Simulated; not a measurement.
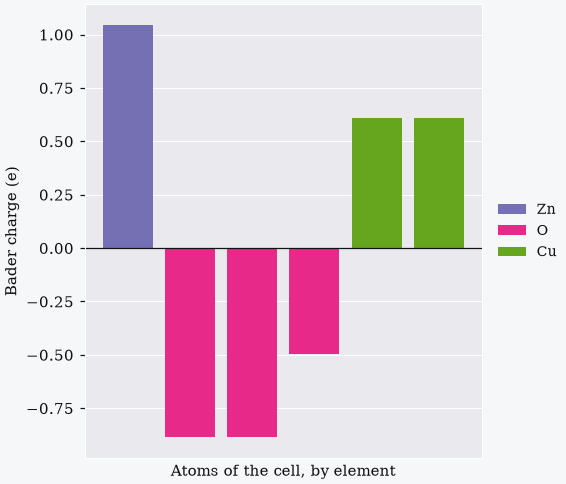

Bader charges of the atoms (positive: electrons lost).

System: ZnCu2O3, space group P4/mmm (No. 123), 6 atoms in the cell.

```
Zn Cu O
1.0
     4.31468    0.00000    0.00000
     0.00000    4.31468    0.00000
     0.00000    0.00000    3.72867
Zn Cu O
1 2 3
Direct
  0.50000 0.50000 0.00000
  0.00000 0.50000 0.50000
  0.50000 0.00000 0.50000
  0.00000 0.50000 0.00000
  0.50000 0.00000 0.00000
  0.00000 0.00000 0.00000
```

DFT PBE, scalar-relativistic, plane waves, PAW, no spin polarisation, 10×10×10 k mesh, 420 eV cutoff.

**Which way does charge flow, and how much?**

The Bader charges are Zn +1.05 e, Cu +0.61 e and O from −0.89 to −0.50 e. Summed over the cell, Cu gives up most (1.2 e) and O takes most (2.3 e).

**Are all O atoms alike?**

The charges of the O atoms differ by up to 0.39 e, so they sit on unlike sites.

The structure is an invented one, so it need not be a known or stable phase.

Cost: the PBE single point behind this (6 atoms in its input) needed 1.8 min (wall time) on one thread of Arm Neoverse V1, with a peak memory of 0.66 GiB. The host was shared, so the time is rough. The program was a development build.
